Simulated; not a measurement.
# CH3SSi−: an energy map over bond length C1–Si2 and dihedral H4–C1–Si2–S3

Aim: map the energy of CH3SSi, SMILES C=[SiH][S-], charge −1 over two coordinates, and find its wells, ridges and stiffness.

The runs use an electronic-structure code; RKS wB97M-V/def2-SVPD.

### Step 1. The starting structure

6 atoms, charge -1, spin multiplicity 1.

Atoms are counted from 1 here; the program's logs count them from 0.

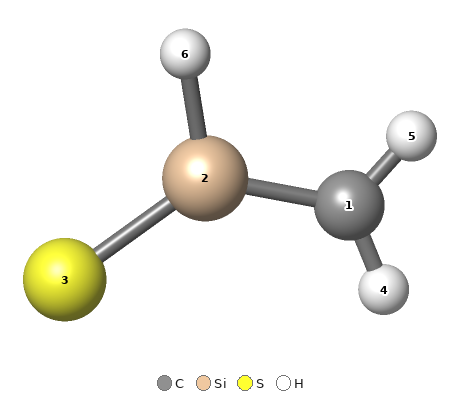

As it starts; carbon grey, silicon light orange, sulfur yellow, hydrogen white; atoms are numbered from 1 in the order of the file.

Geometry (Å):

```
C    -0.2680    0.5909   -0.7622
Si    0.1973   -0.4301    0.5769
S     0.8105   -2.3808    0.6868
H    -0.2800    0.2535   -1.8112
H    -0.5697    1.6373   -0.5831
H     0.1098    0.3292    1.8928
```

This geometry comes from a loose relaxation at PBE in a small basis, which is not shown.

### Step 2. Relaxing the molecule

File input.yaml:

```yaml
crystal:
  periodic: [false, false, false]
  atoms:
    - { symbol: C, position_ang: [-0.267982, 0.59094, -0.76219] }
    - { symbol: Si, position_ang: [0.197306, -0.430134, 0.57689] }
    - { symbol: S, position_ang: [0.810502, -2.380829, 0.686791] }
    - { symbol: H, position_ang: [-0.279952, 0.253471, -1.811189] }
    - { symbol: H, position_ang: [-0.56969, 1.637331, -0.583133] }
    - { symbol: H, position_ang: [0.109816, 0.329221, 1.892831] }
total_charge: -1
basis:
  gaussian: { orbitals: def2-SVPD }
hamiltonian:
  xc: { name: wB97M-V }
output:
  forces: true
relax:
  f_tol: 0.003
  max_steps: 120
```

The run is started by

```
dft run input.yaml --threads 1 --pin off --max-ram 2560MiB --backend cpu --events-out ev --progress --plain --runs-dir out
```

The log of the run:

```text
Warning: RAYON_NUM_THREADS=1 ignored (pool sized by the plan → 1); use --threads N
The last accepted step is kept in <dir> (removed where the run ends without a failure and the disk answers)
Engine: dft, aarch64-unknown-linux-gnu
Functional definition: wB97M-V
  parameter omega = 0.3/bohr
  parameter cx = 0.15
  parameter cx01 = 1.007
  parameter cx10 = 0.259
  parameter css00 = 0.443
  parameter css04 = -1.437
  parameter css10 = -4.535
  parameter css20 = -3.390
  parameter css43 = 4.278
  parameter cos00 = 1.000
  parameter cos10 = 1.358
  parameter cos20 = 2.924
  parameter cos21 = -8.812
  parameter cos60 = -1.390
  parameter cos61 = 9.142
  parameter b = 6.0
  parameter c = 0.01
  gx(w, u) = 1 - cx + cx01*u + cx10*w
  gss(w, u) = css00 + css04*u^4 + css10*w + css20*w^2 + css43*w^4*u^3
  gos(w, u) = cos00 + cos10*w + (cos20 + cos21*u)*w^2 + (cos60 + cos61*u)*w^6
  exchange = spin_sum(e_x_unif_sr(omega)*gx(b97_w, b97_u_x)) + cx*exact_x_sr(omega) + exact_x_lr(omega)
  correlation = spin_sum(e_c_pw_mod_same_spin*gss(b97_w, b97_u_same))
      + integral(e_c_pw_mod_opposite_spin*gos(b97_w_opposite, b97_u_opposite)) + vv10(b, c)
970 factors; integrals over basis functions are off by at most 2.5e-4 eV
365 factors; integrals over basis functions are off by at most 1.6e-6 eV
mean field evaluation 1: about -19790.0927 eV, gradient 2.6e1 eV
mean field evaluation 2: about -19790.4456 eV, gradient 2.4e1 eV
mean field evaluation 4: about -19792.0515 eV, gradient 1.4e0 eV
mean field evaluation 8: about -19792.0620 eV, gradient 2.2e-2 eV
mean field evaluation 16: about -19792.0620 eV, gradient 5.0e-5 eV
mean field -19792.06203929 eV, -727.3448644023 hartree, gradient 5.0e-5 eV, S^2 0.000000; 0 other end points of the search recorded, 0 dependent functions left out
the calculation of the forces begins
reference -19792.06209019 eV, -727.3448662728 hartree; 20, 20 occupied and 75, 75 virtual orbitals, 970 factors
relax step   1: F+E_penalty+E_count = -19792.06203929 eV  Δ(F+E_penalty+E_count) = +0.000e0 eV  max|allowed force component| = 4.191e-1 eV/Å  Δτ_max = 0.0000 Å  (27 SCF iters, accepted)
these checks for a lower state are left out or cut short: starts, cluster_reference, orbital_swaps, neighbouring_geometries, increment
970 factors; integrals over basis functions are off by at most 2.4e-4 eV
365 factors; integrals over basis functions are off by at most 1.6e-6 eV
mean field -19792.07769577 eV, -727.3454397674 hartree, gradient 2.7e-5 eV, S^2 0.000000; 0 other end points of the search recorded, 0 dependent functions left out
the calculation of the forces begins
reference -19792.07774651 eV, -727.3454416322 hartree; 20, 20 occupied and 75, 75 virtual orbitals, 970 factors
relax step   2: F+E_penalty+E_count = -19792.07769577 eV  Δ(F+E_penalty+E_count) = -1.566e-2 eV  max|allowed force component| = 2.877e-1 eV/Å  Δτ_max = 0.0253 Å  (29 SCF iters, accepted)
these checks for a lower state are left out or cut short: starts, cluster_reference, orbital_swaps, neighbouring_geometries, increment
970 factors; integrals over basis functions are off by at most 2.4e-4 eV
365 factors; integrals over basis functions are off by at most 1.6e-6 eV
mean field -19792.07904784 eV, -727.3454894552 hartree, gradient 2.8e-5 eV, S^2 0.000000; 0 other end points of the search recorded, 0 dependent functions left out
the calculation of the forces begins
reference -19792.07909854 eV, -727.3454913182 hartree; 20, 20 occupied and 75, 75 virtual orbitals, 970 factors
relax step   3: F+E_penalty+E_count = -19792.07904784 eV  Δ(F+E_penalty+E_count) = -1.352e-3 eV  max|allowed force component| = 6.033e-2 eV/Å  Δτ_max = 0.0136 Å  (28 SCF iters, accepted)
these checks for a lower state are left out or cut short: starts, cluster_reference, orbital_swaps, neighbouring_geometries, increment
970 factors; integrals over basis functions are off by at most 2.4e-4 eV
365 factors; integrals over basis functions are off by at most 1.6e-6 eV
mean field -19792.07907663 eV, -727.3454905131 hartree, gradient 2.6e-5 eV, S^2 0.000000; 0 other end points of the search recorded, 0 dependent functions left out
the calculation of the forces begins
reference -19792.07912733 eV, -727.3454923763 hartree; 20, 20 occupied and 75, 75 virtual orbitals, 970 factors
relax step   4: F+E_penalty+E_count = -19792.07907663 eV  Δ(F+E_penalty+E_count) = -2.879e-5 eV  max|allowed force component| = 4.424e-2 eV/Å  Δτ_max = 0.0069 Å  (30 SCF iters, accepted)
these checks for a lower state are left out or cut short: starts, cluster_reference, orbital_swaps, neighbouring_geometries, increment
970 factors; integrals over basis functions are off by at most 2.4e-4 eV
365 factors; integrals over basis functions are off by at most 1.6e-6 eV
mean field evaluation 32: about -19792.0700 eV, gradient 2.0e0 eV
mean field -19792.07909215 eV, -727.3454910834 hartree, gradient 2.9e-5 eV, S^2 0.000000; 0 other end points of the search recorded, 0 dependent functions left out
the calculation of the forces begins
reference -19792.07914283 eV, -727.3454929460 hartree; 20, 20 occupied and 75, 75 virtual orbitals, 970 factors
relax step   5: F+E_penalty+E_count = -19792.07909215 eV  Δ(F+E_penalty+E_count) = -1.552e-5 eV  max|allowed force component| = 7.075e-2 eV/Å  Δτ_max = 0.0190 Å  (28 SCF iters, accepted)
these checks for a lower state are left out or cut short: starts, cluster_reference, orbital_swaps, neighbouring_geometries, increment
970 factors; integrals over basis functions are off by at most 2.4e-4 eV
365 factors; integrals over basis functions are off by at most 1.6e-6 eV
mean field -19792.07951669 eV, -727.3455066850 hartree, gradient 2.6e-5 eV, S^2 0.000000; 0 other end points of the search recorded, 0 dependent functions left out
the calculation of the forces begins
reference -19792.07956738 eV, -727.3455085480 hartree; 20, 20 occupied and 75, 75 virtual orbitals, 970 factors
relax step   6: F+E_penalty+E_count = -19792.07951669 eV  Δ(F+E_penalty+E_count) = -4.245e-4 eV  max|allowed force component| = 8.894e-3 eV/Å  Δτ_max = 0.0096 Å  (29 SCF iters, accepted)
these checks for a lower state are left out or cut short: starts, cluster_reference, orbital_swaps, neighbouring_geometries, increment
970 factors; integrals over basis functions are off by at most 2.4e-4 eV
365 factors; integrals over basis functions are off by at most 1.6e-6 eV
mean field -19792.07955227 eV, -727.3455079927 hartree, gradient 9.4e-6 eV, S^2 0.000000; 0 other end points of the search recorded, 0 dependent functions left out
the calculation of the forces begins
reference -19792.07960297 eV, -727.3455098557 hartree; 20, 20 occupied and 75, 75 virtual orbitals, 970 factors
relax step   7: F+E_penalty+E_count = -19792.07955227 eV  Δ(F+E_penalty+E_count) = -3.559e-5 eV  max|allowed force component| = 6.442e-3 eV/Å  Δτ_max = 0.0037 Å  (26 SCF iters, accepted)
these checks for a lower state are left out or cut short: starts, cluster_reference, orbital_swaps, neighbouring_geometries, increment
970 factors; integrals over basis functions are off by at most 2.4e-4 eV
365 factors; integrals over basis functions are off by at most 1.6e-6 eV
mean field -19792.07956064 eV, -727.3455083001 hartree, gradient 4.7e-5 eV, S^2 0.000000; 0 other end points of the search recorded, 0 dependent functions left out
the calculation of the forces begins
reference -19792.07961133 eV, -727.3455101631 hartree; 20, 20 occupied and 75, 75 virtual orbitals, 970 factors
relax step   8: F+E_penalty+E_count = -19792.07956064 eV  Δ(F+E_penalty+E_count) = -8.364e-6 eV  max|allowed force component| = 1.988e-3 eV/Å  Δτ_max = 0.0018 Å  (24 SCF iters, accepted)
970 factors; integrals over basis functions are off by at most 2.4e-4 eV
365 factors; integrals over basis functions are off by at most 1.6e-6 eV
mean field evaluation 64: about -19792.0796 eV, gradient 2.0e-3 eV
mean field -19792.07956064 eV, -727.3455083001 hartree, gradient 4.7e-5 eV, S^2 0.000000; 1 other end points of the search recorded, 0 dependent functions left out
the calculation of the forces begins
reference -19792.07961133 eV, -727.3455101631 hartree; 20, 20 occupied and 75, 75 virtual orbitals, 970 factors
Total energy: -19792.07961133 eV, -727.3455101631 hartree
Atom 0 at    -0.263876     0.581668    -0.757595 Å, force     0.000174    -0.000219     0.000985 eV/Å
Atom 1 at     0.195296    -0.429035     0.564725 Å, force    -0.000165    -0.000200    -0.001988 eV/Å
Atom 2 at     0.805272    -2.359652     0.697647 Å, force     0.000100    -0.000204     0.000366 eV/Å
Atom 3 at    -0.282970     0.264845    -1.803458 Å, force     0.000022    -0.000024     0.000021 eV/Å
Atom 4 at    -0.561360     1.617068    -0.563361 Å, force    -0.000085     0.000209    -0.000086 eV/Å
Atom 5 at     0.107637     0.325106     1.862043 Å, force    -0.000046     0.000438     0.000702 eV/Å
Dipole moment:    -0.084992     0.293279     0.048506 e Å
```

It took 91 s on 1 thread of Arm Neoverse V1, shared host; peak memory 0.27 GiB.

The steps of the relaxation:

```
step  energy from step 1 (eV)  largest force component (eV/Å)
   1                   0.0000                          0.4191
   2                  -0.0157                          0.2877
   3                  -0.0170                          0.0603
   4                  -0.0170                          0.0442
   5                  -0.0171                          0.0707
   6                  -0.0175                          0.0089
   7                  -0.0175                          0.0064
   8                  -0.0175                          0.0020
```

Distances of close pairs at the start and the end, largest changes first:

| bond | before (Å) | after (Å) | change (Å) |
| --- | --- | --- | --- |
| C1–Si2 | 1.747 | 1.727 | -0.021 |
| Si2–S3 | 2.048 | 2.029 | -0.019 |
| Si2–H6 | 1.522 | 1.503 | -0.019 |
| C1–H4 | 1.102 | 1.093 | -0.009 |
| C1–H5 | 1.104 | 1.095 | -0.009 |

### Step 3. Plan of the scan

First coordinate, bond length C1–Si2: 7 values from 1.519 to 2.158 Å. Second coordinate, dihedral H4–C1–Si2–S3: 8 values from −180 to 135 °, periodic.

Nothing else is relaxed (all other coordinates rigid). Energies count from the relaxed molecule at the same level. Points are written as (first, second).

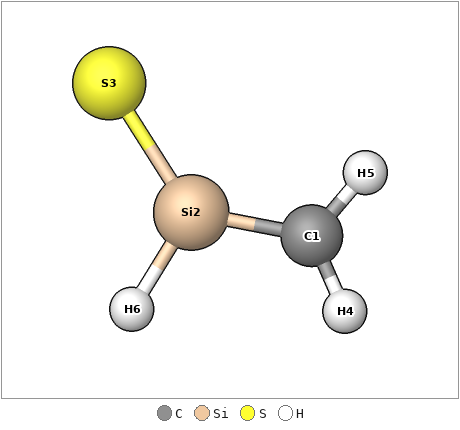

The geometry at (1.626 Å, −180°).

Of the runs on the grid, 3 are shown in the steps below; the others differ only in the two coordinates.

(Continued in part 2 of 2.)
